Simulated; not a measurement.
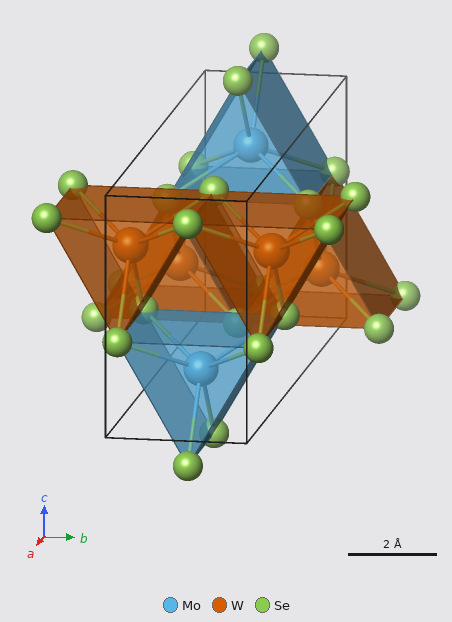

The structure as given in the input (polyhedral view of the cell of the calculation, seen slightly off an axis; polyhedra are completed across the faces of the cell). An atom can appear more than once, as a periodic image.

Run report: MoWSe$_{4}$, geometry relaxation (part 1 of 3)

MoWSe$_{4}$ (Pmma, 12 atoms in the cell), computed with DFT, r2SCAN+rVV10, plane waves, PAW, no spin polarisation.

The structure was built on a prototype by a generator; it need not be a known phase. The geometry comes from this level: pbe-d3bj.

Output:
```
Engine: dft, x86_64-unknown-linux-gnu
Pseudopotentials: kind: paw
Pseudopotential: Mo, paw, valence charge 14, recommended cutoff 500 eV (meta_gga), Mo.paw
Pseudopotential: W, paw, valence charge 14, recommended cutoff 500 eV (meta_gga), W.paw
Pseudopotential: Se, paw, valence charge 16, recommended cutoff 500 eV (meta_gga), Se.paw
Functional definition: r2SCAN+rVV10
  parameter k0 = 0.174
  parameter k1 = 0.065
  parameter a1 = 4.9479
  exchange = r2scan_x(k0 = k0, k1 = k1, a1 = a1)
  correlation = r2scan_c + rvv10(11.95, 0.0093)
Crystal: 12 atoms, lattice volume = 237.618 Å³
Basis set: ecut = 500 eV, 5961 PW (Γ), exchange–correlation on 432×108×192 points (64 copies of the dense FFT grid, shifted against one another)
Bands: 111, of which v1, the nominal top of the filled ones, is band 92 counted from 1 (91 counted from 0)
Symmetry: 8 space group operations
Space group: Pmma (ITA 51), of the structure as read, at distance tolerance 6.2e-5 Å
k-points: 30 of 64
Non-local potential: Mo, projectors of the file, l = 0: 3, l = 1: 2, l = 2: 2, l = 3: 1
Non-local potential: W, projectors of the file, l = 0: 3, l = 1: 2, l = 2: 2, l = 3: 1
Non-local potential: Se, projectors of the file, l = 0: 2, l = 1: 2, l = 2: 3, l = 3: 1
PAW form: soft (Blöchl's): semilocal exchange-correlation on the pseudo side does not see the compensation charge
rVV10 density: all electrons in the spheres
PAW frozen core: Mo, regenerated for the run's functional (the file was generated under x = pbe(κ = 0.804, μ = 0.2195149727645171), c = pbe(β = 0.06672455060314922))
PAW frozen core: W, regenerated for the run's functional (the file was generated under x = pbe(κ = 0.804, μ = 0.2195149727645171), c = pbe(β = 0.06672455060314922))
PAW frozen core: Se, regenerated for the run's functional (the file was generated under x = pbe(κ = 0.804, μ = 0.2195149727645171), c = pbe(β = 0.06672455060314922))
PAW one-centre angular grid: Mo, 590 points (default); XC on 160 Gauss nodes
PAW one-centre angular grid: W, 590 points (default); XC on 160 Gauss nodes
PAW one-centre angular grid: Se, 590 points (default); XC on 160 Gauss nodes
Initial density: superposition of atomic densities (neutral atoms: chi_scale 0, normalization atom), corrected by the library's trained network
Initial wavefunctions: pseudopotential atomic-orbital guess
Functional: x = r2scan, c = r2scan + rvv10(b = 11.95, C = 0.0093); τ floored in thin density (d = 2e-4 eV/Å³)
SCF iter   1: F=—  HF=-74543.910230 eV  |F-HF|=—  |Δ(HF+E_count)|=         —  Δρ=1.27e-2  dr2=9.17e-1  dr2_τ=1.81e-1  ethr=1.77e-3  ⟨swp⟩=6.1  Hψ=11228  notcnv=0  defer=67
preconditioner: auto → Resta (q_TF=auto, 2.614 Å⁻¹)  ε∞=6.0  [insulator: Δε(μ)=0.903 eV  Ē_g=9.152 eV  σ=0.020 eV  W_gap=1.00  n_scr=72 (ndim 8)  ℏωp=20.4 eV  f_vac=0.033  D(μ)=0.00/eV (n_scr^D=0)  ε∞_Penn≈6.0]
SCF iter   2: F=—  HF=-74544.058810 eV  |F-HF|=—  |Δ(HF+E_count)|=   1.49e-1  Δρ=8.32e-3  dr2=3.52e-1  dr2_τ=7.61e-2  ethr=4.98e-4  ⟨swp⟩=2.1  Hψ=4664  notcnv=0  defer=376
SCF iter   3: F=—  HF=-74544.032486 eV  |F-HF|=—  |Δ(HF+E_count)|=   2.63e-2  Δρ=3.29e-3  dr2=1.39e-2  dr2_τ=2.43e-3  ethr=1.91e-4  ⟨swp⟩=2.1  Hψ=3857  notcnv=0  defer=226
automatic band count: iteration 3 solves 106 bands in place of 111: the levels show a gap, and the empty bands left out lie too high to hold charge; the band table lists the bands solved (type scf.n_extra_bands for more)
SCF iter   4: F=—  HF=-74544.042658 eV  |F-HF|=—  |Δ(HF+E_count)|=   1.02e-2  Δρ=1.33e-3  dr2=3.24e-3  dr2_τ=3.90e-4  ethr=7.55e-6  ⟨swp⟩=2.0  Hψ=3988  notcnv=0  defer=226
SCF iter   5: F=—  HF=-74544.044364 eV  |F-HF|=—  |Δ(HF+E_count)|=   1.71e-3  Δρ=1.94e-4  dr2=9.08e-5  dr2_τ=6.92e-6  ethr=1.76e-6  ⟨swp⟩=2.0  Hψ=4137  notcnv=0  defer=226
SCF iter   6: F=—  HF=-74544.044668 eV  |F-HF|=—  |Δ(HF+E_count)|=   3.05e-4  Δρ=7.95e-5  dr2=1.55e-5  dr2_τ=9.79e-7  ethr=4.94e-8  ⟨swp⟩=2.0  Hψ=5580  notcnv=0  defer=226
SCF iter   7: F=—  HF=-74544.044677 eV  |F-HF|=—  |Δ(HF+E_count)|=   8.90e-6  Δρ=2.34e-5  dr2=2.57e-6  dr2_τ=1.07e-7  ethr=8.40e-9  ⟨swp⟩=2.0  Hψ=5312  notcnv=0  defer=226
SCF iter   8: F=—  HF=-74544.044678 eV  |F-HF|=—  |Δ(HF+E_count)|=   6.90e-7  Δρ=1.02e-5  dr2=4.19e-7  dr2_τ=2.44e-8  ethr=1.40e-9  ⟨swp⟩=2.0  Hψ=4034  notcnv=0  defer=226
SCF iter   9: F=-74544.044678 eV  HF=-74544.044678 eV  |F-HF|=3.65e-8  |Δ(HF+E_count)|=   6.04e-8  Δρ=3.90e-6  dr2=6.28e-8  dr2_τ=1.60e-9  ethr=5.43e-11  ⟨swp⟩=4.0  Hψ=10878  notcnv=0
SCF 1 converged in 9 iterations: F = -74544.044678 eV  dr2 = 6.28e-8
  greatest PAW one-centre occupation: 1.000 electrons in one spin orbital (limit 2), on the Se atom at site 10 (counted from 0), in its partial waves of l = 2
relax step   1: F+E_penalty+E_count = -74544.04467804 eV  Δ(F+E_penalty+E_count) = +0.000e0 eV  max|allowed force component| = 2.859e-1 eV/Å  Δτ_max = 0.0000 Å  P = +0.976 GPa  Ω = 237.618 Å³  (9 SCF iters, dr2 threshold 1.00e-7 eV, accepted)
Crystal: 12 atoms, lattice volume = 267.030 Å³
Basis set: ecut = 500 eV, 6809 PW (Γ), exchange–correlation on 432×108×192 points (64 copies of the dense FFT grid, shifted against one another)
rVV10 density: all electrons in the spheres
Initial density: handed on by an earlier stage of this run
Initial wavefunctions: those handed on with the density
iter 1 solved again at ethr=4.50e-4 eV; its pass at ethr=3.10e-3 eV (dr2=8.27e-1 eV) is discarded
SCF iter   1: F=—  HF=-74541.152671 eV  |F-HF|=—  |Δ(HF+E_count)|=         —  Δρ=1.29e-2  dr2=8.23e-1  dr2_τ=1.46e0  ethr=4.50e-4  ⟨swp⟩=1.6  Hψ=15477  notcnv=0
automatic band count: iteration 1 solves 106 bands in place of 111: the levels show a gap, and the empty bands left out lie too high to hold charge; the band table lists the bands solved (type scf.n_extra_bands for more)
preconditioner: auto → Resta (q_TF=auto, 2.564 Å⁻¹)  ε∞=6.7  [insulator: Δε(μ)=0.706 eV  Ē_g=8.099 eV  σ=0.020 eV  W_gap=1.00  n_scr=84 (ndim 8)  ℏωp=19.3 eV  f_vac=0.144  D(μ)=0.00/eV (n_scr^D=0)  ε∞_Penn≈6.7]
SCF iter   2: F=—  HF=-74543.682650 eV  |F-HF|=—  |Δ(HF+E_count)|=    2.53e0  Δρ=8.50e-3  dr2=2.96e-1  dr2_τ=1.88e-2  ethr=4.47e-4  ⟨swp⟩=3.1  Hψ=5005  notcnv=0
SCF iter   3: F=—  HF=-74543.661165 eV  |F-HF|=—  |Δ(HF+E_count)|=   2.15e-2  Δρ=4.78e-3  dr2=1.33e-1  dr2_τ=1.12e-2  ethr=1.61e-4  ⟨swp⟩=3.1  Hψ=4547  notcnv=0
SCF iter   4: F=—  HF=-74543.658250 eV  |F-HF|=—  |Δ(HF+E_count)|=   2.91e-3  Δρ=2.48e-3  dr2=3.97e-2  dr2_τ=4.67e-3  ethr=7.24e-5  ⟨swp⟩=3.0  Hψ=4664  notcnv=0  defer=33
SCF iter   5: F=—  HF=-74543.655628 eV  |F-HF|=—  |Δ(HF+E_count)|=   2.62e-3  Δρ=1.10e-3  dr2=4.91e-3  dr2_τ=2.68e-4  ethr=2.16e-5  ⟨swp⟩=2.1  Hψ=4077  notcnv=0  defer=90
SCF iter   6: F=—  HF=-74543.655510 eV  |F-HF|=—  |Δ(HF+E_count)|=   1.18e-4  Δρ=3.47e-4  dr2=8.69e-4  dr2_τ=4.70e-5  ethr=2.67e-6  ⟨swp⟩=2.0  Hψ=4453  notcnv=0  defer=123
SCF iter   7: F=—  HF=-74543.655685 eV  |F-HF|=—  |Δ(HF+E_count)|=   1.74e-4  Δρ=1.41e-4  dr2=8.67e-5  dr2_τ=2.33e-6  ethr=4.72e-7  ⟨swp⟩=2.0  Hψ=5445  notcnv=0  defer=123
SCF iter   8: F=—  HF=-74543.655678 eV  |F-HF|=—  |Δ(HF+E_count)|=   6.55e-6  Δρ=5.31e-5  dr2=7.54e-6  dr2_τ=6.40e-7  ethr=4.71e-8  ⟨swp⟩=2.0  Hψ=5696  notcnv=0  defer=123
SCF iter   9: F=-74543.655678 eV  HF=-74543.655678 eV  |F-HF|=9.32e-8  |Δ(HF+E_count)|=   1.34e-7  Δρ=1.62e-5  dr2=6.47e-7  dr2_τ=2.32e-8  ethr=6.52e-10  ⟨swp⟩=3.0  Hψ=14208  notcnv=0
SCF 2 converged in 9 iterations: F = -74543.655678 eV  dr2 = 6.47e-7
relax step   2: F+E_penalty+E_count = -74543.65567795 eV  Δ(F+E_penalty+E_count) = +3.890e-1 eV  max|allowed force component| = 9.708e-1 eV/Å  Δτ_max = 0.1721 Å  P = -0.392 GPa  Ω = 267.030 Å³  energy of the carried Pulay correction = -5.211e-3 eV  (9 SCF iters, dr2 threshold 1.20e-6 eV, rejected (line search))
Crystal: 12 atoms, lattice volume = 247.203 Å³
Basis set: ecut = 500 eV, 6247 PW (Γ), exchange–correlation on 432×108×192 points (64 copies of the dense FFT grid, shifted against one another)
rVV10 density: all electrons in the spheres
iter 1 solved again at ethr=2.55e-4 eV; its pass at ethr=3.10e-3 eV (dr2=4.68e-1 eV) is discarded
SCF iter   1: F=—  HF=-74543.989154 eV  |F-HF|=—  |Δ(HF+E_count)|=         —  Δρ=8.66e-3  dr2=4.74e-1  dr2_τ=5.96e-1  ethr=2.55e-4  ⟨swp⟩=2.1  Hψ=13855  notcnv=0
automatic band count: iteration 1 solves 106 bands in place of 111: the levels show a gap, and the empty bands left out lie too high to hold charge; the band table lists the bands solved (type scf.n_extra_bands for more)
preconditioner: auto → Resta (q_TF=auto, 2.597 Å⁻¹)  ε∞=6.9  [insulator: Δε(μ)=0.976 eV  Ē_g=8.229 eV  σ=0.020 eV  W_gap=1.00  n_scr=72 (ndim 8)  ℏωp=20.0 eV  f_vac=0.046  D(μ)=0.00/eV (n_scr^D=0)  ε∞_Penn≈6.9]
SCF iter   2: F=—  HF=-74544.125502 eV  |F-HF|=—  |Δ(HF+E_count)|=   1.36e-1  Δρ=5.71e-3  dr2=1.02e-1  dr2_τ=9.12e-3  ethr=2.55e-4  ⟨swp⟩=2.7  Hψ=4878  notcnv=0
SCF iter   3: F=—  HF=-74544.122351 eV  |F-HF|=—  |Δ(HF+E_count)|=   3.15e-3  Δρ=2.91e-3  dr2=3.71e-2  dr2_τ=2.98e-3  ethr=5.56e-5  ⟨swp⟩=2.6  Hψ=4432  notcnv=0  defer=14
SCF iter   4: F=—  HF=-74544.123494 eV  |F-HF|=—  |Δ(HF+E_count)|=   1.14e-3  Δρ=1.54e-3  dr2=1.52e-2  dr2_τ=1.71e-3  ethr=2.02e-5  ⟨swp⟩=3.5  Hψ=5964  notcnv=0  defer=21
SCF iter   5: F=—  HF=-74544.122398 eV  |F-HF|=—  |Δ(HF+E_count)|=   1.10e-3  Δρ=6.62e-4  dr2=1.68e-3  dr2_τ=9.82e-5  ethr=8.25e-6  ⟨swp⟩=2.1  Hψ=4146  notcnv=0  defer=33
SCF iter   6: F=—  HF=-74544.121829 eV  |F-HF|=—  |Δ(HF+E_count)|=   5.69e-4  Δρ=1.98e-4  dr2=1.81e-4  dr2_τ=9.08e-6  ethr=9.13e-7  ⟨swp⟩=2.9  Hψ=5672  notcnv=0  defer=33
SCF iter   7: F=—  HF=-74544.121825 eV  |F-HF|=—  |Δ(HF+E_count)|=   3.87e-6  Δρ=8.55e-5  dr2=2.33e-5  dr2_τ=1.23e-6  ethr=9.84e-8  ⟨swp⟩=2.0  Hψ=5749  notcnv=0  defer=33
SCF iter   8: F=—  HF=-74544.122180 eV  |F-HF|=—  |Δ(HF+E_count)|=   3.55e-4  Δρ=3.25e-5  dr2=2.56e-6  dr2_τ=1.07e-7  ethr=1.26e-8  ⟨swp⟩=2.0  Hψ=4208  notcnv=0  defer=33
SCF iter   9: F=—  HF=-74544.122181 eV  |F-HF|=—  |Δ(HF+E_count)|=   8.79e-7  Δρ=7.18e-6  dr2=1.34e-7  dr2_τ=5.15e-9  ethr=1.39e-9  ⟨swp⟩=2.0  Hψ=4194  notcnv=0  defer=33
SCF iter  10: F=—  HF=-74544.122181 eV  |F-HF|=—  |Δ(HF+E_count)|=   6.20e-8  Δρ=1.74e-6  dr2=9.61e-9  dr2_τ=6.42e-10  ethr=7.28e-11  ⟨swp⟩=2.0  Hψ=5754  notcnv=0  defer=33
SCF iter  11: F=—  HF=-74544.122181 eV  |F-HF|=—  |Δ(HF+E_count)|=   8.86e-9  Δρ=1.00e-6  dr2=2.38e-9  dr2_τ=1.43e-10  ethr=5.22e-12  ⟨swp⟩=2.0  Hψ=5754  notcnv=0  defer=33
SCF iter  12: F=—  HF=-74544.122181 eV  |F-HF|=—  |Δ(HF+E_count)|=  6.69e-10  Δρ=2.97e-7  dr2=2.39e-10  dr2_τ=1.09e-11  ethr=1.29e-12  ⟨swp⟩=3.0  Hψ=5754  notcnv=0  defer=33
SCF iter  13: F=-74544.122181 eV  HF=-74544.122181 eV  |F-HF|=4.37e-11  |Δ(HF+E_count)|=  1.16e-10  Δρ=8.54e-8  dr2=3.70e-11  dr2_τ=3.27e-12  ethr=1.00e-12  ⟨swp⟩=4.1  Hψ=9858  notcnv=0
SCF 3 converged in 13 iterations: F = -74544.122181 eV  dr2 = 3.70e-11
  greatest PAW one-centre occupation: 1.000 electrons in one spin orbital (limit 2), on the Se atom at site 8 (counted from 0), in its partial waves of l = 2
relax step   3: F+E_penalty+E_count = -74544.12218107 eV  Δ(F+E_penalty+E_count) = -7.750e-2 eV  max|allowed force component| = 9.100e-3 eV/Å  Δτ_max = 0.0583 Å  P = -0.007 GPa  Ω = 247.203 Å³  energy of the carried Pulay correction = -1.767e-3 eV  (13 SCF iters, accepted)
Crystal: 12 atoms, lattice volume = 247.744 Å³
rVV10 density: all electrons in the spheres
iter 1 solved again at ethr=1.38e-7 eV; its pass at ethr=3.10e-3 eV (dr2=2.53e-4 eV) is discarded
SCF iter   1: F=—  HF=-74544.120754 eV  |F-HF|=—  |Δ(HF+E_count)|=         —  Δρ=3.73e-4  dr2=2.81e-4  dr2_τ=1.32e-3  ethr=1.38e-7  ⟨swp⟩=3.0  Hψ=14732  notcnv=0
automatic band count: iteration 1 solves 106 bands in place of 111: the levels show a gap, and the empty bands left out lie too high to hold charge; the band table lists the bands solved (type scf.n_extra_bands for more)
preconditioner: auto → Resta (q_TF=auto, 2.596 Å⁻¹)  ε∞=6.9  [insulator: Δε(μ)=1.050 eV  Ē_g=8.231 eV  σ=0.020 eV  W_gap=1.00  n_scr=72 (ndim 8)  ℏωp=20.0 eV  f_vac=0.064  D(μ)=0.00/eV (n_scr^D=0)  ε∞_Penn≈6.9]
SCF iter   2: F=—  HF=-74544.122484 eV  |F-HF|=—  |Δ(HF+E_count)|=   1.73e-3  Δρ=2.34e-4  dr2=1.07e-4  dr2_τ=3.72e-6  ethr=1.38e-7  ⟨swp⟩=2.2  Hψ=6076  notcnv=0
SCF iter   3: F=—  HF=-74544.122287 eV  |F-HF|=—  |Δ(HF+E_count)|=   1.96e-4  Δρ=9.99e-5  dr2=4.84e-5  dr2_τ=6.58e-6  ethr=5.82e-8  ⟨swp⟩=2.0  Hψ=4165  notcnv=0
SCF iter   4: F=—  HF=-74544.122286 eV  |F-HF|=—  |Δ(HF+E_count)|=   1.77e-6  Δρ=3.16e-5  dr2=4.34e-6  dr2_τ=4.59e-7  ethr=2.63e-8  ⟨swp⟩=2.0  Hψ=3989  notcnv=0
SCF iter   5: F=—  HF=-74544.122711 eV  |F-HF|=—  |Δ(HF+E_count)|=   4.25e-4  Δρ=2.86e-5  dr2=4.77e-6  dr2_τ=4.55e-7  ethr=2.36e-9  ⟨swp⟩=2.9  Hψ=5773  notcnv=0
SCF iter   6: F=—  HF=-74544.122710 eV  |F-HF|=—  |Δ(HF+E_count)|=   3.50e-7  Δρ=1.19e-5  dr2=8.30e-7  dr2_τ=5.49e-8  ethr=2.36e-9  ⟨swp⟩=2.0  Hψ=3735  notcnv=0
SCF iter   7: F=—  HF=-74544.122710 eV  |F-HF|=—  |Δ(HF+E_count)|=   2.95e-8  Δρ=3.21e-6  dr2=5.18e-8  dr2_τ=1.44e-9  ethr=4.51e-10  ⟨swp⟩=3.0  Hψ=6076  notcnv=0
SCF iter   8: F=-74544.122710 eV  HF=-74544.122710 eV  |F-HF|=5.65e-9  |Δ(HF+E_count)|=   8.18e-9  Δρ=1.66e-6  dr2=1.21e-8  dr2_τ=3.09e-10  ethr=2.53e-11  ⟨swp⟩=4.0  Hψ=9329  notcnv=0
SCF 4 converged in 8 iterations: F = -74544.122710 eV  dr2 = 1.21e-8
```

Time and hardware: the r2SCAN+rVV10 relaxation behind this (12 atoms in its input) needed 28 s of wall time on one NVIDIA H100 GPU, with 2 threads of AMD EPYC 7R13 (Zen 3). The host was shared with other jobs. The program was a development build.
